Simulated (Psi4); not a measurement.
**Energy and gradient calculation, with input and output: CH2FNSi (charge +1)**

The run: energy and gradient calculation of CH2FNSi, charge +1, multiplicity 2. Method and program: B3LYP/6-31G*, UKS (Psi4 1.11).

The geometry is that of the parent species in another charge or spin state. The geometry comes from this level: PBE0-D4/def2-TZVP.

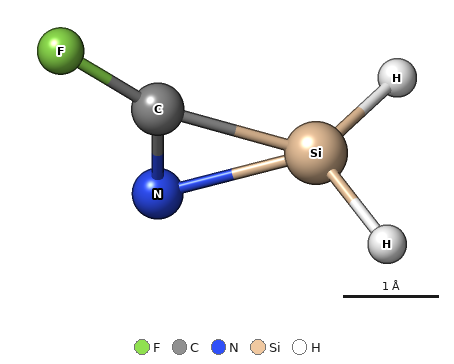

*The input geometry (ball-and-stick view, seen at a tilt).*

## Input (input.dat)
```
memory 1600 mb

molecule geom {
  1 2
  F      1.423100    -1.608300     0.851500
  C      0.513000    -0.815400     0.333600
  N     -0.624100    -1.110900    -0.124500
  Si    -0.284400     0.654600    -0.233900
  H      0.001700     1.243400    -1.557500
  H     -0.987300     1.572700     0.684600
  units angstrom
  symmetry c1
  no_reorient
  no_com
}

set reference uks
set puream false
set e_convergence 1e-09
set d_convergence 1e-08
set scf_type pk
set dft_radial_points 99
set dft_spherical_points 590
set maxiter 200

energy_value, wavefunction = gradient("b3lyp/6-31G*", return_wfn=True)
oeprop(wavefunction, "LOWDIN_CHARGES", "MULLIKEN_CHARGES", "WIBERG_LOWDIN_INDICES")
```

Launched with:
```bash
psi4 -n 1 input.dat output.dat
```

## The program's output
```
Psi4 1.11 release

gradient() will perform analytic gradient computation.

   => Loading Basis Set <=

    Name: 6-31G*
    Role: ORBITAL
    Keyword: BASIS

         ---------------------------------------------------------
                                   SCF
                              UKS Reference
                        1 Threads,   1525 MiB Core
         ---------------------------------------------------------

  ==> Geometry <==

    Molecular point group: c1
    Full point group: C1

    Geometry (in Angstrom), charge = 1, multiplicity = 2:

       Center              X                  Y                   Z               Mass
    ------------   -----------------  -----------------  -----------------  -----------------
         F            1.423100000000    -1.608300000000     0.851500000000    18.998403162730
         C            0.513000000000    -0.815400000000     0.333600000000    12.000000000000
         N           -0.624100000000    -1.110900000000    -0.124500000000    14.003074004430
         SI          -0.284400000000     0.654600000000    -0.233900000000    27.976926534650
         H            0.001700000000     1.243400000000    -1.557500000000     1.007825032230
         H           -0.987300000000     1.572700000000     0.684600000000     1.007825032230

  Running in c1 symmetry.

  Rotational constants: A =      0.67432  B =      0.12159  C =      0.10706 [cm^-1]
  Rotational constants: A =  20215.57338  B =   3645.31891  C =   3209.55834 [MHz]
  Nuclear repulsion =  147.154559357075527

  Charge       = 1
  Multiplicity = 2
  Electrons    = 37
  Nalpha       = 19
  Nbeta        = 18

  ==> Algorithm <==

  SCF Algorithm Type is PK.
  DIIS enabled.
  MOM disabled.
  Fractional occupation disabled.
  Guess Type is SAD.
  Energy threshold   = 1.00e-09
  Density threshold  = 1.00e-08
  Integral threshold = 1.00e-12

  ==> Primary Basis <==

  Basis Set: 6-31G*
    Blend: 6-31G*
    Number of shells: 30
    Number of basis functions: 68
    Number of Cartesian functions: 68
    Spherical Harmonics?: false
    Max angular momentum: 2

  ==> DFT Potential <==

   => LibXC <=

    Version 7.1.2

   => Composite Functional: B3LYP <=

    B3LYP Hyb-GGA Exchange-Correlation Functional

    Deriv               =              1
    GGA                 =           TRUE
    Meta                =          FALSE

    Exchange Hybrid     =           TRUE
    MP2 Hybrid          =          FALSE

   => Exchange Functionals <=

    0.0800   Slater exchange
    0.7200         Becke 88

   => Exact (HF) Exchange <=

    0.2000               HF

   => Correlation Functionals <=

    0.1900   Vosko, Wilk & Nusair (VWN5_RPA)
    0.8100   Lee, Yang & Parr

   => LibXC Density Thresholds  <==

    XC_HYB_GGA_XC_B3LYP:  1.00E-15

   => Molecular Quadrature <=

    Radial Scheme          =       TREUTLER
    Pruning Scheme         =           NONE
    Nuclear Scheme         =       TREUTLER

    Blocking Scheme        =         OCTREE
    BS radius alpha        =              1
    Pruning alpha          =              1
    Radial Points          =             99
    Spherical Points       =            590
    Total Points           =         335610
    Total Blocks           =           2459
    Max Points             =            256
    Max Functions          =             67
    Weights Tolerance      =       1.00E-15

  ==> Integral Setup <==

  Using in-core PK algorithm.
   Calculation information:
      Number of atoms:                   6
      Number of AO shells:              30
      Number of primitives:             80
      Number of atomic orbitals:        68
      Number of basis functions:        68

      Integral cutoff                 1.00e-12
      Number of threads:                 1

  Performing in-core PK
  Using 5506062 doubles for integral storage.
  We computed 101923 shell quartets total.
  Whereas there are 108345 unique shell quartets.

  ==> DiskJK: Disk-Based J/K Matrices <==

    J tasked:                  Yes
    K tasked:                  Yes
    wK tasked:                  No
    Memory [MiB]:              584
    Schwarz Cutoff:          1E-12

  Cached 100.0% of DFT collocation blocks in 0.547 [GiB].

  Minimum eigenvalue in the overlap matrix is 3.5670501599E-03.
  Reciprocal condition number of the overlap matrix is 5.3296183665E-04.
    Using symmetric orthogonalization.

  ==> Pre-Iterations <==

  SCF Guess: Superposition of Atomic Densities via on-the-fly atomic UHF (no occupation information).

   -------------------------
    Irrep   Nso     Nmo
   -------------------------
     A         68      68
   -------------------------
    Total      68      68
   -------------------------

  ==> Iterations <==

                        Total Energy        Delta E     RMS |[F,P]|

   @UKS iter SAD:  -483.07021640907385   -4.83070e+02   0.00000e+00
   @UKS iter   1:  -482.85790609225359    2.12310e-01   7.20876e-03 DIIS/ADIIS
   @UKS iter   2:  -482.42392232866155    4.33984e-01   1.52751e-02 DIIS/ADIIS
   @UKS iter   3:  -482.96206162826519   -5.38139e-01   1.39077e-03 DIIS/ADIIS
   @UKS iter   4:  -482.96601437563623   -3.95275e-03   5.60778e-04 DIIS/ADIIS
   @UKS iter   5:  -482.96675212310453   -7.37747e-04   1.95259e-04 DIIS/ADIIS
   @UKS iter   6:  -482.96686524075830   -1.13118e-04   7.90822e-05 DIIS
   @UKS iter   7:  -482.96689762633730   -3.23856e-05   3.79190e-05 DIIS
   @UKS iter   8:  -482.96690370498851   -6.07865e-06   1.98336e-05 DIIS
   @UKS iter   9:  -482.96690530849691   -1.60351e-06   5.10166e-06 DIIS
   @UKS iter  10:  -482.96690563853110   -3.30034e-07   1.61911e-06 DIIS
   @UKS iter  11:  -482.96690567572205   -3.71909e-08   6.07371e-07 DIIS
   @UKS iter  12:  -482.96690568086643   -5.14439e-09   1.77032e-07 DIIS
   @UKS iter  13:  -482.96690568117810   -3.11672e-10   3.74809e-08 DIIS
   @UKS iter  14:  -482.96690568119317   -1.50635e-11   1.30004e-08 DIIS
   @UKS iter  15:  -482.96690568119408   -9.09495e-13   5.55523e-09 DIIS
  Energy and wave function converged.

  ==> Post-Iterations <==

   Electrons on quadrature grid:
      Nalpha   =   18.9999999513 ; deviation = -4.865e-08
      Nbeta    =   17.9999999606 ; deviation = -3.937e-08
      Ntotal   =   36.9999999120 ; deviation = -8.803e-08

   @Spin Contamination Metric:   4.656102058E-03
   @S^2 Expected:                7.500000000E-01
   @S^2 Observed:                7.546561021E-01
   @S   Expected:                5.000000000E-01
   @S   Observed:                5.000000000E-01

    Orbital Energies [Eh]
    ---------------------

    Alpha Occupied:

       1A    -66.455826     2A    -25.010352     3A    -14.680006
       4A    -10.615184     5A     -5.604041     6A     -3.967109
       7A     -3.962254     8A     -3.957929     9A     -1.519301
      10A     -1.266022    11A     -0.880495    12A     -0.853032
      13A     -0.755752    14A     -0.749681    15A     -0.727417
      16A     -0.652872    17A     -0.647694    18A     -0.584917
      19A     -0.580646

    Alpha Virtual:

      20A     -0.295997    21A     -0.278973    22A     -0.192523
      23A     -0.155722    24A     -0.125739    25A     -0.101329
      26A     -0.021995    27A     -0.008582    28A      0.023367
      29A      0.089295    30A      0.154709    31A      0.254519
      32A      0.266011    33A      0.290395    34A      0.338336
      35A      0.401791    36A      0.417281    37A      0.439818
      38A      0.484353    39A      0.535714    40A      0.549868
      41A      0.633368    42A      0.694874    43A      0.800389
      44A      0.887558    45A      0.948225    46A      0.971773
      47A      1.035542    48A      1.126628    49A      1.133977
      50A      1.271971    51A      1.299328    52A      1.512467
      53A      1.529340    54A      1.572359    55A      1.589471
      56A      1.735315    57A      1.837143    58A      1.991984
      59A      2.030205    60A      2.239625    61A      2.338898
      62A      2.377414    63A      2.576776    64A      2.708233
      65A      2.819270    66A      3.467678    67A      3.925800
      68A      4.693762

    Beta Occupied:

       1A    -66.455117     2A    -25.007664     3A    -14.667023
       4A    -10.612497     5A     -5.603237     6A     -3.964155
       7A     -3.962089     8A     -3.957453     9A     -1.512614
      10A     -1.243227    11A     -0.866686    12A     -0.823391
      13A     -0.752553    14A     -0.724020    15A     -0.711679
      16A     -0.647411    17A     -0.632163    18A     -0.580627

    Beta Virtual:

      19A     -0.455406    20A     -0.282951    21A     -0.261199
      22A     -0.181293    23A     -0.153542    24A     -0.110948
      25A     -0.099503    26A     -0.018703    27A     -0.007786
      28A      0.034299    29A      0.096560    30A      0.163391
      31A      0.258940    32A      0.276241    33A      0.307970
      34A      0.341307    35A      0.414765    36A      0.418381
      37A      0.453032    38A      0.514101    39A      0.545844
      40A      0.567772    41A      0.641638    42A      0.702687
      43A      0.805599    44A      0.888433    45A      0.952383
      46A      0.986719    47A      1.037260    48A      1.141624
      49A      1.144205    50A      1.286452    51A      1.305525
      52A      1.536868    53A      1.539217    54A      1.580039
      55A      1.598993    56A      1.738807    57A      1.862876
      58A      2.007316    59A      2.039642    60A      2.258983
      61A      2.347329    62A      2.399181    63A      2.594552
      64A      2.716423    65A      2.824524    66A      3.495961
      67A      3.933901    68A      4.696571

    Final Occupation by Irrep:
              A
    DOCC [    18 ]
    SOCC [     1 ]
    NA   [    19 ]
    NB   [    18 ]

  @UKS Final Energy:  -482.96690568119408

   => Energetics <=

    Nuclear Repulsion Energy =            147.1545593570755273
    One-Electron Energy =                -948.5788953216847403
    Two-Electron Energy =                 354.0555348297575051
    DFT Exchange-Correlation Energy =     -35.5981045463423911
    Empirical Dispersion Energy =           0.0000000000000000
    VV10 Nonlocal Energy =                  0.0000000000000000
    Total Energy =                       -482.9669056811940777

  UHF NO Occupations:
  HONO-2 :   17  A 1.9994688
  HONO-1 :   18  A 1.9985944
  HONO-0 :   19  A 1.0000000
  LUNO+0 :   20  A 0.0014056
  LUNO+1 :   21  A 0.0005312
  LUNO+2 :   22  A 0.0001628
  LUNO+3 :   23  A 0.0000955

Computation Completed

Properties will be evaluated at   0.000000,   0.000000,   0.000000 [a0]

Properties computed using the SCF density matrix

 Multipole Moments:

 ------------------------------------------------------------------------------------
     Multipole            Electronic (a.u.)      Nuclear  (a.u.)        Total (a.u.)
 ------------------------------------------------------------------------------------

 L = 1.  Multiply by 2.5417464519 to convert [e a0] to [Debye]
 Dipole X            :        -12.3340705           12.3777061            0.0436356
 Dipole Y            :         29.0914147          -28.6537283            0.4376864
 Dipole Z            :         -8.8482007            8.7798566           -0.0683441
 Magnitude           :                                                    0.4451341

 ------------------------------------------------------------------------------------

	total time  =         15 seconds =       0.25 minutes

         ------------------------------------------------------------
                                   SCF GRAD
         ------------------------------------------------------------

  ==> Geometry <==

    Molecular point group: c1
    Full point group: C1

    Geometry (in Angstrom), charge = 1, multiplicity = 2:

       Center              X                  Y                   Z               Mass
    ------------   -----------------  -----------------  -----------------  -----------------
         F            1.423100000000    -1.608300000000     0.851500000000    18.998403162730
         C            0.513000000000    -0.815400000000     0.333600000000    12.000000000000
         N           -0.624100000000    -1.110900000000    -0.124500000000    14.003074004430
         SI          -0.284400000000     0.654600000000    -0.233900000000    27.976926534650
         H            0.001700000000     1.243400000000    -1.557500000000     1.007825032230
         H           -0.987300000000     1.572700000000     0.684600000000     1.007825032230

  Nuclear repulsion =  147.154559357075527

  ==> Basis Set <==

  Basis Set: 6-31G*
    Blend: 6-31G*
    Number of shells: 30
    Number of basis functions: 68
    Number of Cartesian functions: 68
    Spherical Harmonics?: false
    Max angular momentum: 2

  ==> DirectJKGrad: Integral-Direct SCF Gradients <==

    Gradient:                    1
    J tasked:                  Yes
    K tasked:                  Yes
    wK tasked:                  No
    Integrals threads:           1
    Schwarz Cutoff:          1E-12

  ==> DFT Potential <==

   => LibXC <=

    Version 7.1.2

   => Composite Functional: B3LYP <=

    B3LYP Hyb-GGA Exchange-Correlation Functional

    Deriv               =              1
    GGA                 =           TRUE
    Meta                =          FALSE

    Exchange Hybrid     =           TRUE
    MP2 Hybrid          =          FALSE

   => Exchange Functionals <=

    0.0800   Slater exchange
    0.7200         Becke 88

   => Exact (HF) Exchange <=

    0.2000               HF

   => Correlation Functionals <=

    0.1900   Vosko, Wilk & Nusair (VWN5_RPA)
    0.8100   Lee, Yang & Parr

   => LibXC Density Thresholds  <==

    XC_HYB_GGA_XC_B3LYP:  1.00E-15

   => Molecular Quadrature <=

    Radial Scheme          =       TREUTLER
    Pruning Scheme         =           NONE
    Nuclear Scheme         =       TREUTLER

    Blocking Scheme        =         OCTREE
    BS radius alpha        =              1
    Pruning alpha          =              1
    Radial Points          =             99
    Spherical Points       =            590
    Total Points           =         335610
    Total Blocks           =           2459
    Max Points             =            256
    Max Functions          =             67
    Weights Tolerance      =       1.00E-15

  -Total Gradient:
     Atom            X                  Y                   Z
    ------   -----------------  -----------------  -----------------
       1        0.007842713438    -0.033579572970     0.008394958377
       2       -0.028138303207     0.120924680551    -0.030177107490
       3       -0.014840243769    -0.019856699413    -0.003626741686
       4        0.043517264574    -0.078591811475     0.030719076203
       5       -0.004623584345     0.005694699807    -0.001666182450
       6       -0.003756607456     0.005417301039    -0.003644724354

	total time  =          3 seconds =       0.05 minutes

Properties will be evaluated at   0.000000,   0.000000,   0.000000 [a0]
OEProp: No title given, name of density matrix used for the following properties is 'SCF alpha density'
  Mulliken Charges: (a.u.)
   Center  Symbol    Alpha    Beta     Spin     Total
       1     F     4.58440  4.52241  0.06199 -0.10681
       2     C     2.83545  2.65459  0.18086  0.50996
       3     N     3.88630  3.30531  0.58099 -0.19161
       4    SI     6.75713  6.56511  0.19202  0.67776
       5     H     0.46836  0.47629 -0.00793  0.05535
       6     H     0.46836  0.47629 -0.00793  0.05535

   Total alpha = 19.00000, Total beta = 18.00000, Total charge =  1.00000

  Lowdin Charges: (a.u.)
   Center  Symbol    Alpha    Beta     Spin     Total
       1     F     4.52158  4.45343  0.06815  0.02499
       2     C     2.99641  2.82537  0.17104  0.17822
       3     N     3.79503  3.22555  0.56948 -0.02058
       4    SI     6.75421  6.55115  0.20307  0.69464
       5     H     0.46510  0.47090 -0.00581  0.06400
       6     H     0.46768  0.47360 -0.00592  0.05872

  Total alpha = 19.00000, Total beta = 18.00000, Total charge =  1.00000

  Wiberg Bond Indices using Orthogonal Lowdin Orbitals:

  Total Bond Index:
  Irrep: 1 Size: 6 x 6

                 1                   2                   3                   4                   5

    1     0.00000000000000     1.35103049043253     0.19918792434985     0.07045918882098     0.00173354028948
    2     1.35103049043253     0.00000000000000     2.14001207980823     0.82061002996611     0.01709200093918
    3     0.19918792434985     2.14001207980823     0.00000000000000     0.91626059567557     0.03044134895585
    4     0.07045918882098     0.82061002996611     0.91626059567557     0.00000000000000     0.92978200577449
    5     0.00173354028948     0.01709200093918     0.03044134895585     0.92978200577449     0.00000000000000
    6     0.00171736419808     0.01779585817634     0.03152049734911     0.92875847884315     0.02632079182114

                 6

    1     0.00171736419808
    2     0.01779585817634
    3     0.03152049734911
    4     0.92875847884315
    5     0.02632079182114
    6     0.00000000000000

  Alpha Contribution:
  Irrep: 1 Size: 6 x 6

                 1                   2                   3                   4                   5

    1     0.00000000000000     0.65451065998715     0.08271154492814     0.04440907252820     0.00107513302962
    2     0.65451065998715     0.00000000000000     1.01721264131471     0.49511207942947     0.00938598018144
    3     0.08271154492814     1.01721264131471     0.00000000000000     0.48183775604754     0.01433227593980
    4     0.04440907252820     0.49511207942947     0.48183775604754     0.00000000000000     0.46445681403279
    5     0.00107513302962     0.00938598018144     0.01433227593980     0.46445681403279     0.00000000000000
    6     0.00106617760860     0.00970223751809     0.01486484686184     0.46400988550300     0.01310378520874

                 6

    1     0.00106617760860
    2     0.00970223751809
    3     0.01486484686184
    4     0.46400988550300
    5     0.01310378520874
    6     0.00000000000000

  Beta Contribution:
  Irrep: 1 Size: 6 x 6

                 1                   2                   3                   4                   5

    1     0.00000000000000     0.69651983044539     0.11647637942171     0.02605011629279     0.00065840725986
    2     0.69651983044539     0.00000000000000     1.12279943849351     0.32549795053664     0.00770602075775
    3     0.11647637942171     1.12279943849351     0.00000000000000     0.43442283962804     0.01610907301605
    4     0.02605011629279     0.32549795053664     0.43442283962804     0.00000000000000     0.46532519174170
    5     0.00065840725986     0.00770602075775     0.01610907301605     0.46532519174170     0.00000000000000
    6     0.00065118658948     0.00809362065826     0.01665565048727     0.46474859334015     0.01321700661240

                 6

    1     0.00065118658948
    2     0.00809362065826
    3     0.01665565048727
    4     0.46474859334015
    5     0.01321700661240
    6     0.00000000000000

  Atomic Valences:

 #  #
 Irrep: 1
      1:    1.624128508090918
      2:    4.346540459322400
      3:    3.317422446138612
      4:    3.665870299080305
      5:    1.005369687780148
      6:    1.006112990387829

    Psi4 run time: 0:00:18.20
```

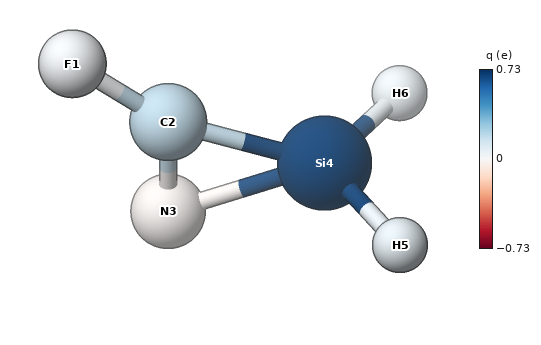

*Löwdin charges, as the colour of each atom (ball-and-stick view, seen at a tilt; atoms are numbered from 1 in the order of the input).*

By element: F +0.02, C +0.18, N −0.02, Si +0.69 and H +0.06 e.

## Results in brief

- outcome: converged
- total energy: −482.966906 hartree
- basis functions: 68
- largest force: 6.570 eV/Å
- ⟨S²⟩: 0.755
- hardware: 1 thread of Intel Xeon (Sapphire Rapids), 64 GiB of memory available, shared host
- wall time: 20 s
- peak memory: 0.82 GiB
